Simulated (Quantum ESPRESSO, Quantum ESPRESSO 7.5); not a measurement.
# Si/GaAs(110) interfaces, stepped through the in-plane cubic lattice constant

Aim: how the results for Si/GaAs(110) interfaces change with the in-plane cubic lattice constant.

Program: Quantum ESPRESSO 7.5. Level of theory: plane-wave DFT, LDA, GBRV ultrasoft pseudopotentials. Results are calculated unless marked as measured.

## 1. The starting structure

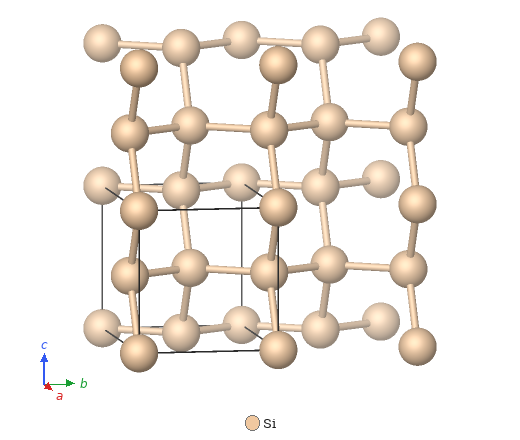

The starting structure, seen from the side, with the c axis up (silicon light orange). 1×2×2 cells are drawn. Some periodic images of atoms are drawn too.

Coordinates:

```cif
data_structure
_symmetry_space_group_name_H-M 'P 1'
_symmetry_Int_Tables_number 1
_cell_length_a 5.3320
_cell_length_b 3.7703
_cell_length_c 3.8227
_cell_angle_alpha 90.000
_cell_angle_beta 90.000
_cell_angle_gamma 90.000
_cell_volume 76.85
loop_
_atom_site_label
_atom_site_type_symbol
_atom_site_fract_x
_atom_site_fract_y
_atom_site_fract_z
_atom_site_occupancy
Si1 Si 0.00000 0.00000 0.00000 1
Si2 Si 0.25000 0.50000 0.00000 1
Si3 Si 0.50000 0.50000 0.50000 1
Si4 Si 0.75000 0.00000 0.50000 1
```

Set-up: Each bulk cell keeps the common in-plane lattice and relaxes along the normal and in its atoms; the superlattice is stacked from these relaxed cells and held, so that both halves are the crystals whose edges are computed. Edges are hung on the mean electrostatic potential over one period in the middle of each half. Fermi-Dirac smearing of 0.002 Ry; edges are taken by band count, which loses its meaning where this level closes a crystal's gap.

Members 5.436, 5.488, 5.54 and 5.592 took the same steps and show in the table alone.

## 2. Variable-cell relaxation, 5.332 Å

What the set-up leaves free in this member is relaxed.

The input, m0.first.relax.in:

```
&control
  prefix = 'm0.first.relax'
  outdir = './out'
  pseudo_dir = './pseudo'
  nstep = 70
  forc_conv_thr = 0.0004
  calculation = 'vc-relax'
/
&system
  ibrav = 0
  nat = 4
  ntyp = 1
  ecutwfc = 48
  ecutrho = 240
  occupations = 'smearing'
  smearing = 'fd'
  degauss = 0.002
/
&electrons
  conv_thr = 1e-09
  mixing_beta = 0.4
  electron_maxstep = 120
/
&ions
/
&cell
  cell_dofree = 'z'
  press_conv_thr = 0.4
/
ATOMIC_SPECIES
  Si  28.0850  si_lda_v1.uspp.F.UPF
CELL_PARAMETERS angstrom
  5.33200000000000 0.00000000000000 0.00000000000000
  0.00000000000000 3.77029335728667 0.00000000000000
  0.00000000000000 0.00000000000000 3.82270043495296
ATOMIC_POSITIONS crystal
  Si  0.000000000000 0.000000000000 0.000000000000
  Si  0.250000000000 0.500000000000 0.000000000000
  Si  0.500000000000 0.500000000000 0.500000000000
  Si  0.750000000000 0.000000000000 0.500000000000
K_POINTS automatic
  3 4 4 0 0 0
```

Command:

```sh
$ OMP_NUM_THREADS=1 mpirun -n 4 pw.x -nk 2 -in m0.first.relax.in > m0.first.relax.out
```

The log of the run:

```text
Program PWSCF v.7.5 starts
[citation notice left out]

     Parallel version (MPI & OpenMP), running on       4 processor cores
     Number of MPI processes:                 4
     Threads/MPI process:                     1

     MPI processes distributed on     1 nodes
[...]
Current dimensions of program PWSCF are:
     Max number of different atomic species (ntypx) = 10
     Max number of k-points (npk) =  40000
     Max angular momentum in pseudopotentials (lmaxx) =  4
     Found identity + ( -0.5000 -0.5000 -0.5000) symmetry
     This is a supercell, fractional translations are disabled
     Message from routine setup:
     using ibrav=0 with symmetry is DISCOURAGED, use correct ibrav instead

     K-points division:     npool     =       2
     R & G space division:  proc/nbgrp/npool/nimage =       2
     Subspace diagonalization in iterative solution of the eigenvalue problem:
     a serial algorithm will be used

     Parallelization info
     --------------------
     sticks:   dense  smooth     PW     G-vecs:    dense   smooth      PW
     Min         687     551    164                16302    11662    1912
     Max         688     552    165                16303    11663    1913
     Sum        1375    1103    329                32605    23325    3825

     Using Slab Decomposition

     bravais-lattice index     =            0
     lattice parameter (alat)  =      10.0760  a.u.
     unit-cell volume          =     518.5996 (a.u.)^3
     number of atoms/cell      =            4
     number of atomic types    =            1
     number of electrons       =        16.00
     number of Kohn-Sham states=           12
     kinetic-energy cutoff     =      48.0000  Ry
     charge density cutoff     =     240.0000  Ry
     scf convergence threshold =      1.0E-09
     mixing beta               =       0.4000
     number of iterations used =            8  plain     mixing
     energy convergence thresh.=      1.0E-04
     force convergence thresh. =      4.0E-04
     press convergence thresh. =      4.0E-01
     Exchange-correlation= SLA  PZ   NOGX NOGC
                           (   1   1   0   0   0   0   0)
     nstep                     =           70

     celldm(1)=  10.076020  celldm(2)=   0.000000  celldm(3)=   0.000000
     celldm(4)=   0.000000  celldm(5)=   0.000000  celldm(6)=   0.000000

     crystal axes: (cart. coord. in units of alat)
               a(1) = (   1.000000   0.000000   0.000000 )
               a(2) = (   0.000000   0.707107   0.000000 )
               a(3) = (   0.000000   0.000000   0.716936 )

     reciprocal axes: (cart. coord. in units 2 pi/alat)
               b(1) = (  1.000000  0.000000  0.000000 )
               b(2) = (  0.000000  1.414214  0.000000 )
               b(3) = (  0.000000  0.000000  1.394825 )

     PseudoPot. # 1 for Si read from file:
     ./pseudo/si_lda_v1.uspp.F.UPF
     Pseudo is Ultrasoft + core correction, Zval =  4.0
     Generated by new atomic code, or converted to UPF format
     Using radial grid of  899 points,  6 beta functions with:
                l(1) =   0
                l(2) =   0
                l(3) =   1
                l(4) =   1
                l(5) =   2
                l(6) =   2
     Q(r) pseudized with  8 coefficients,  rinner =    0.900   0.900   0.900
                                                       0.900   0.900

     atomic species   valence    mass     pseudopotential
     Si                4.00    28.08500     Si( 1.00)

      4 Sym. Ops. (no inversion) found

   Cartesian axes

     site n.     atom                  positions (alat units)
         1        Si     tau(   1) = (   0.0000000   0.0000000   0.0000000  )
         2        Si     tau(   2) = (   0.2500000   0.3535534   0.0000000  )
         3        Si     tau(   3) = (   0.5000000   0.3535534   0.3584678  )
         4        Si     tau(   4) = (   0.7500000   0.0000000   0.3584678  )

     number of k points=    18  Fermi-Dirac smearing, width (Ry)=  0.0020
                       cart. coord. in units 2pi/alat
        k(    1) = (   0.0000000   0.0000000   0.0000000), wk =   0.0416667
        k(    2) = (   0.0000000   0.0000000   0.3487064), wk =   0.0833333
        k(    3) = (   0.0000000   0.0000000  -0.6974127), wk =   0.0416667
        k(    4) = (   0.0000000   0.3535534   0.0000000), wk =   0.0833333
        k(    5) = (   0.0000000   0.3535534   0.3487064), wk =   0.1666667
        k(    6) = (   0.0000000   0.3535534  -0.6974127), wk =   0.0833333
        k(    7) = (   0.0000000  -0.7071068   0.0000000), wk =   0.0416667
        k(    8) = (   0.0000000  -0.7071068   0.3487064), wk =   0.0833333
        k(    9) = (   0.0000000  -0.7071068  -0.6974127), wk =   0.0416667
        k(   10) = (   0.3333333   0.0000000   0.0000000), wk =   0.0833333
[...]
k(   18) = (   0.3333333  -0.7071068  -0.6974127), wk =   0.0833333

     Dense  grid:    32605 G-vectors     FFT dimensions: (  50,  36,  36)

     Smooth grid:    23325 G-vectors     FFT dimensions: (  45,  32,  32)

     Estimated max dynamical RAM per process >      40.78 MB

     Estimated total dynamical RAM >     155.17 MB

     Initial potential from superposition of free atoms

     starting charge      15.9976, renormalised to      16.0000
     Starting wfcs are   16 randomized atomic wfcs

     total cpu time spent up to now is        0.4 secs

     per-process dynamical memory:    19.2 Mb

     Self-consistent Calculation

     iteration #  1     ecut=    48.00 Ry     beta= 0.40
     Davidson diagonalization with overlap
     ethr =  1.00E-02,  avg # of iterations =  3.2

     Threshold (ethr) on eigenvalues was too large:
     Diagonalizing with lowered threshold

     Davidson diagonalization with overlap
     ethr =  7.50E-04,  avg # of iterations =  1.3

     total cpu time spent up to now is        0.9 secs

     total energy              =     -38.51574918 Ry
     estimated scf accuracy    <       0.12781580 Ry

     iteration #  2     ecut=    48.00 Ry     beta= 0.40
[...]
total energy              =     -38.50676470 Ry
     estimated scf accuracy    <       0.03396854 Ry

     iteration #  3     ecut=    48.00 Ry     beta= 0.40
[...]
total energy              =     -38.50951150 Ry
     estimated scf accuracy    <       0.00064884 Ry

     iteration #  4     ecut=    48.00 Ry     beta= 0.40
[...]
total energy              =     -38.50978287 Ry
[...]
0.000000000   3.770293357   0.000000000
   0.000000000   0.000000000   3.847655513

ATOMIC_POSITIONS (crystal)
Si              -0.0012622817        0.0000000000        0.0000000000
Si               0.2512622830        0.5000000000        0.0000000000
Si               0.4987377112        0.5000000000        0.5000000000
Si               0.7512622875        0.0000000000        0.5000000000

[...]
NEW-OLD atomic charge density approx. for the potential
     New effective cutoffs (rho, wfc):  239.92   47.98

     total cpu time spent up to now is        5.2 secs

     per-process dynamical memory:    46.1 Mb

     Self-consistent Calculation

     iteration #  1     ecut=    48.00 Ry     beta= 0.40
     Davidson diagonalization with overlap
     ethr =  1.00E-06,  avg # of iterations =  3.2

     Threshold (ethr) on eigenvalues was too large:
     Diagonalizing with lowered threshold

     Davidson diagonalization with overlap
     ethr =  4.47E-08,  avg # of iterations =  2.8

     total cpu time spent up to now is        5.8 secs

     total energy              =     -38.51023675 Ry
     estimated scf accuracy    <       0.00000661 Ry

[...]
iteration #  6     ecut=    48.00 Ry     beta= 0.40
[...]
End of self-consistent calculation

[...]
the Fermi energy is     6.5921 ev

!    total energy              =     -38.51023698 Ry
     estimated scf accuracy    <          3.7E-12 Ry
     smearing contrib. (-TS)   =      -0.00000975 Ry
     internal energy E=F+TS    =     -38.51022723 Ry

     The total energy is F=E-TS. E is the sum of the following terms:
     one-electron contribution =      10.62355965 Ry
     hartree contribution      =       2.18461289 Ry
     xc contribution           =     -17.33304707 Ry
     ewald contribution        =     -33.98535270 Ry

     convergence has been achieved in   6 iterations

     Forces acting on atoms (cartesian axes, Ry/au):

     atom    1 type  1   force =    -0.00116556    0.00000000    0.00000000
     atom    2 type  1   force =     0.00116556    0.00000000    0.00000000
     atom    3 type  1   force =    -0.00116554    0.00000000    0.00000000
     atom    4 type  1   force =     0.00116554    0.00000000    0.00000000

     Total force =     0.002331     Total SCF correction =     0.000001

     Computing stress (Cartesian axis) and pressure

          total   stress  (Ry/bohr**3)                   (kbar)     P=       20.48
   0.00010418   0.00000000   0.00000000           15.32        0.00        0.00
   0.00000000   0.00027182   0.00000000            0.00       39.99        0.00
   0.00000000   0.00000000   0.00004170            0.00        0.00        6.13

     Energy error            =      1.9E-04 Ry
     Gradient error          =      1.2E-03 Ry/Bohr
     Cell gradient error     =      6.1E+00 kbar

     number of scf cycles    =   3
     number of bfgs steps    =   2

     enthalpy           old  =     -38.5100467589 Ry
     enthalpy           new  =     -38.5102369818 Ry

     CASE: enthalpy          _new < enthalpy          _old

     new trust radius        =       0.0155017264 bohr
     new conv_thr            =            1.9E-11 Ry

     new unit-cell volume =    523.75589 a.u.^3 (    77.61262 Ang^3 )
     density =      2.40354 g/cm^3

CELL_PARAMETERS (angstrom)
   5.332000000   0.000000000   0.000000000
   0.000000000   3.770293357   0.000000000
   0.000000000   0.000000000   3.860708720

ATOMIC_POSITIONS (crystal)
Si              -0.0017431935        0.0000000000        0.0000000000
Si               0.2517431958        0.5000000000        0.0000000000
Si               0.4982568004        0.5000000000        0.5000000000
Si               0.7517431973        0.0000000000        0.5000000000

[...]
NEW-OLD atomic charge density approx. for the potential
     New effective cutoffs (rho, wfc):  239.92   47.98

     total cpu time spent up to now is        7.5 secs

     per-process dynamical memory:    46.1 Mb

[...]
!    total energy              =     -38.51028694 Ry
[...]
Total force =     0.000376     Total SCF correction =     0.000001
[...]
number of bfgs steps    =   3
[...]
new trust radius        =       0.0009792056 bohr
[...]
!    total energy              =     -38.51028725 Ry
[...]
Total force =     0.000176     Total SCF correction =     0.000001
[...]
Self-consistent Calculation

     iteration #  1     ecut=    48.00 Ry     beta= 0.40
     Davidson diagonalization with overlap
     c_bands:  1 eigenvalues not converged
     ethr =  1.00E-06,  avg # of iterations = 14.4

     total cpu time spent up to now is       12.9 secs

     total energy              =     -38.51634234 Ry
     estimated scf accuracy    <       0.12807065 Ry

[...]
iteration # 13     ecut=    48.00 Ry     beta= 0.40
[...]
End of self-consistent calculation

          k = 0.0000 0.0000 0.0000 (  2933 PWs)   bands (ev):

    -5.8321  -1.5702  -1.4825   3.1937   3.5147   6.2121   6.3997   6.4436
     6.6447   7.0090   8.7693   8.8012

          k = 0.0000 0.0000 0.3452 (  2934 PWs)   bands (ev):

    -5.2956  -2.0480  -0.9016   1.8318   3.5688   3.9391   4.6350   6.1164
     7.5052   9.5395   9.5915   9.7876

          k = 0.0000 0.0000-0.6904 (  2924 PWs)   bands (ev):

    -3.7942  -3.7942   0.8177   0.8177   2.4683   2.4683   5.0397   5.0397
     8.7847   8.7847  11.2321  11.2321

          k = 0.0000 0.3536 0.0000 (  2946 PWs)   bands (ev):

    -5.2650  -1.8854  -0.9614   1.9139   3.6468   3.7149   4.7458   5.9168
     7.1717   9.2017   9.3515   9.6826

          k = 0.0000 0.3536 0.3452 (  2932 PWs)   bands (ev):

    -4.7278  -1.4513  -1.3160   2.3105   2.3652   2.7955   4.4095   4.4334
     7.3975   9.3708  10.3025  10.6285

          k = 0.0000 0.3536-0.6904 (  2942 PWs)   bands (ev):

    -3.2210  -3.2210   0.3499   0.3499   2.8895   2.8895   3.4858   3.4858
     8.2585   8.2585   8.9694   8.9694

[...]
the Fermi energy is     6.5467 ev

!    total energy              =     -38.51028795 Ry
     estimated scf accuracy    <          3.3E-12 Ry
     smearing contrib. (-TS)   =      -0.00002148 Ry
     internal energy E=F+TS    =     -38.51026647 Ry

     The total energy is F=E-TS. E is the sum of the following terms:
     one-electron contribution =      10.56884406 Ry
     hartree contribution      =       2.18994546 Ry
     xc contribution           =     -17.32355356 Ry
     ewald contribution        =     -33.94550243 Ry

     convergence has been achieved in  13 iterations

     Forces acting on atoms (cartesian axes, Ry/au):

     atom    1 type  1   force =     0.00008762    0.00000000    0.00000000
     atom    2 type  1   force =    -0.00008763    0.00000000    0.00000000
     atom    3 type  1   force =     0.00008762    0.00000000    0.00000000
     atom    4 type  1   force =    -0.00008761    0.00000000    0.00000000

     Total force =     0.000175     Total SCF correction =     0.000001

     Computing stress (Cartesian axis) and pressure

          total   stress  (Ry/bohr**3)                   (kbar)     P=       16.59
   0.00008485   0.00000000   0.00000000           12.48        0.00        0.00
   0.00000000   0.00025244   0.00000000            0.00       37.14        0.00
   0.00000000   0.00000000   0.00000098            0.00        0.00        0.14

[...]
=------------------------------------------------------------------------------=
   JOB DONE.
=------------------------------------------------------------------------------=
```

Run time: 17 s. Hardware: 4 MPI ranks of Arm Neoverse V1, shared host; peak memory 0.31 GiB.

Step by step:

| step | energy less that of the first step (eV) | largest force (eV/Å) | volume (Å³) |
| --- | --- | --- | --- |
| 1 | 0.0000 | 0.1521 | 76.85 |
| 2 | -0.0032 | 0.0903 | 77.05 |
| 3 | -0.0058 | 0.0300 | 77.35 |
| 4 | -0.0065 | 0.0048 | 77.61 |
| 5 | -0.0065 | 0.0023 | 77.63 |
| 6 | -0.0065 | 0.0023 | 77.63 |

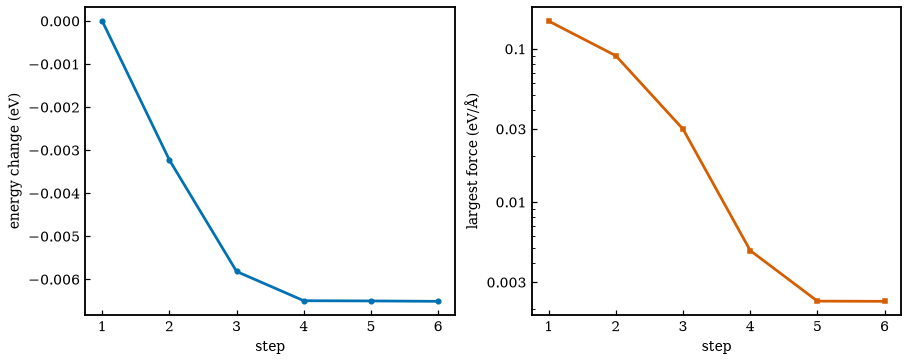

Energy and largest force along the relaxation.

| cell as run | before | after | change |
| --- | --- | --- | --- |
| a (Å) | 5.332 | 5.332 | +0.0 % |
| b (Å) | 3.770 | 3.770 | -0.0 % |
| c (Å) | 3.823 | 3.862 | +1.0 % |
| volume (Å³/atom) | 19.21 | 19.41 | +1.0 % |

 The last row is no step: it is a fresh SCF in the final cell with a new plane-wave basis, -0 meV from the row before.

Numbers from this step:

```
free energy             : -523.9592 eV
energy at zero smearing : -523.9590 eV
Fermi energy            : 6.547 eV
```

(Part 1 of 11 ends here.)

[Logs are printed without paths, hosts, clocks, repeated set-up lines and the standing remarks that a program may print on its own settings, such as how far it seeks lower states.]

[Hosts, paths, dates, database ids (printed as entryN), source tags and the programs' standing remarks are cut or masked in the printed files.]

[Maps of the electrostatic potential energy from the unnamed code leave out the sawtooth potential of an applied field or a dipole correction, so their vacuum need not be flat; planar profiles and work functions include it.]
